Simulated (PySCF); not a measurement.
## CBiO3: one change and its effect

System: CBiO3, charge +1.
Method of run A: RKS TPSSh, Bi def2-SVP with ECP60, O def2-SVP, C def2-SVP; non-relativistic Hamiltonian with a scalar-relativistic core potential; density fitting (PySCF 2.14.0).

Text and figures count atoms from 1; the logs count them from 0 in places.

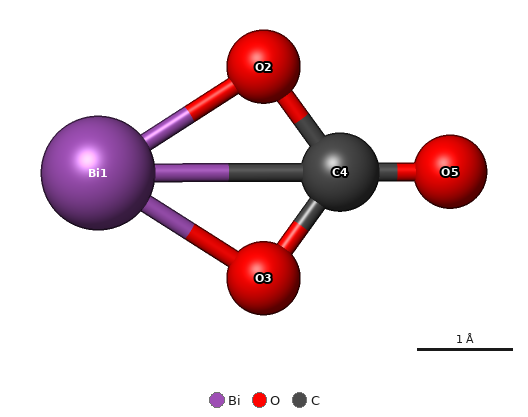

Fig. 1: The structure (ball-and-stick view, seen on its broad side; atoms are numbered from 1 in the order of the input). Sticks mark near contacts. Bond lengths as drawn: Bi–C 2.57 Å, Bi–O 2.08 Å and C–O 1.17 to 1.38 Å.

Input file, run A:
```python
mol = gto.M(atom='''
Bi     0.00000     0.00000    -0.42288
O      1.11397    -0.00000     1.33499
O     -1.11397     0.00000     1.33499
C      0.00000     0.00000     2.14686
O      0.00000     0.00000     3.31768''',
    basis={'Bi': 'def2-SVP', 'O': 'def2-SVP', 'C': 'def2-SVP'},
    ecp={'Bi': 'def2-SVP'},
    charge=1, spin=0)
mf = dft.RKS(mol, xc='TPSSH')
mf.grids.atom_grid = (75, 302)  # f atoms: at least (60, 302), unpruned
mf = mf.density_fit()  # Bi def2-universal-JKFIT, O def2-universal-JKFIT, C def2-universal-JKFIT
mf.conv_tol = 1e-08; mf.max_cycle = 55
mf.kernel(dm0)
```

The script is an equivalent of the set-up of the self-consistent field. The run itself was carried out by a driver, which started from the orbitals of the step before it where there was one and computed the further properties.

Command:
```bash
OMP_NUM_THREADS=2 python <driver script>
```

Hardware: 2 threads of Arm Neoverse V2, 24 GiB of memory available, shared host.

Output (run A):
```
init E= -477.840894902625
  HOMO = -0.486412583313388  LUMO = -0.405493462971162  gap/eV = 2.20192
cycle= 1 E= -477.841414904935  delta_E= -0.00052  |g|= 0.0456  |ddm|= 0.153
  HOMO = -0.506624930118551  LUMO = -0.397835125006484  gap/eV = 2.96032
cycle= 2 E= -477.835093202507  delta_E= 0.00632  |g|= 0.156  |ddm|= 0.231
  HOMO = -0.491940895914084  LUMO = -0.401203954561225  gap/eV = 2.46908
cycle= 3 E= -477.842111258671  delta_E= -0.00702  |g|= 0.0145  |ddm|= 0.152
  HOMO = -0.490429778980261  LUMO = -0.402216731084124  gap/eV = 2.40040
cycle= 4 E= -477.842190718666  delta_E= -7.95e-05  |g|= 0.00396  |ddm|= 0.0211
  HOMO = -0.490489358742678  LUMO = -0.402308384885874  gap/eV = 2.39953
cycle= 5 E= -477.842193838294  delta_E= -3.12e-06  |g|= 0.0005  |ddm|= 0.0033
  HOMO = -0.490496264976649  LUMO = -0.40227705129406  gap/eV = 2.40057
cycle= 6 E= -477.842193903967  delta_E= -6.57e-08  |g|= 0.000168  |ddm|= 0.000583
  HOMO = -0.490505304845968  LUMO = -0.4022784219122  gap/eV = 2.40078
cycle= 7 E= -477.842193906934  delta_E= -2.97e-09  |g|= 0.000101  |ddm|= 0.000167
  HOMO = -0.490510707288731  LUMO = -0.402278571615671  gap/eV = 2.40092
cycle= 8 E= -477.842193909692  delta_E= -2.76e-09  |g|= 8.36e-06  |ddm|= 9.39e-05
  HOMO = -0.490512608432851  LUMO = -0.402277096582971  gap/eV = 2.40101
Extra cycle  E= -477.842193909537  delta_E= 1.56e-10  |g|= 2.53e-05  |ddm|= 3.73e-05
converged SCF energy = -477.842193909537
```

Run B used a changed input.

The two runs side by side:

| quantity | run A | run B |
| --- | --- | --- |
| outcome | converged | converged |
| total energy (hartree) | −477.842194 | −477.862393 |
| HOMO (eV) | −13.35 | −16.22 |
| LUMO (eV) | −10.95 | −8.79 |
| largest force (eV/Å) | 0.822 | 0.755 |
| SCF iterations | 8 | 8 |
| basis functions | 82 | 82 |
| wall time (shared host) | 3.8 s | 3.3 s |

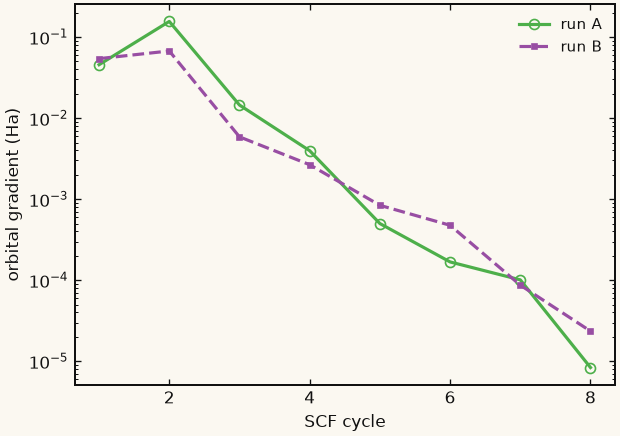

Fig. 2: Convergence of the two runs: orbital gradient against the SCF cycle. Run A takes 8 cycles in all, and run B takes 8.

Which change of the input explains these differences?

The change (lines with − go, lines with + come):
```diff
-mf = dft.RKS(mol, xc='TPSSH')
+mf = dft.RKS(mol, xc='WB97X')
```

The total energies belong to different methods, so their difference says nothing on which is more stable or more accurate. The largest force goes from 0.822 to 0.755 eV/Å. The HOMO goes from −13.35 to −16.22 eV. The LUMO goes from −10.95 to −8.79 eV. The functional changes from TPSSH to WB97X. The number of SCF iterations is the same.

Output (run B):
```
init E= -477.859704115227
  HOMO = -0.603677580469249  LUMO = -0.318971339309314  gap/eV = 7.74725
cycle= 1 E= -477.861643807187  delta_E= -0.00194  |g|= 0.0542  |ddm|= 0.166
  HOMO = -0.585535710588548  LUMO = -0.325138740265476  gap/eV = 7.08576
cycle= 2 E= -477.861405802162  delta_E= 0.000238  |g|= 0.0674  |ddm|= 0.104
  HOMO = -0.596382202792604  LUMO = -0.323073648263023  gap/eV = 7.43710
cycle= 3 E= -477.862370668408  delta_E= -0.000965  |g|= 0.00587  |ddm|= 0.0575
  HOMO = -0.59634229648616  LUMO = -0.32275021544644  gap/eV = 7.44482
cycle= 4 E= -477.862389851435  delta_E= -1.92e-05  |g|= 0.00266  |ddm|= 0.0124
  HOMO = -0.596124027753095  LUMO = -0.322862714931375  gap/eV = 7.43582
cycle= 5 E= -477.862392401913  delta_E= -2.55e-06  |g|= 0.000839  |ddm|= 0.00414
  HOMO = -0.595991736534177  LUMO = -0.322909966459832  gap/eV = 7.43093
cycle= 6 E= -477.862392694992  delta_E= -2.93e-07  |g|= 0.000476  |ddm|= 0.00138
  HOMO = -0.596047463920268  LUMO = -0.32290016900814  gap/eV = 7.43272
cycle= 7 E= -477.862392784629  delta_E= -8.96e-08  |g|= 8.69e-05  |ddm|= 0.000844
  HOMO = -0.596033782549991  LUMO = -0.322890364969645  gap/eV = 7.43261
cycle= 8 E= -477.862392790168  delta_E= -5.54e-09  |g|= 2.35e-05  |ddm|= 0.000211
  HOMO = -0.596038999825179  LUMO = -0.32289115357699  gap/eV = 7.43273
Extra cycle  E= -477.862392790876  delta_E= -7.07e-10  |g|= 1.43e-05  |ddm|= 6.32e-05
converged SCF energy = -477.862392790876
```
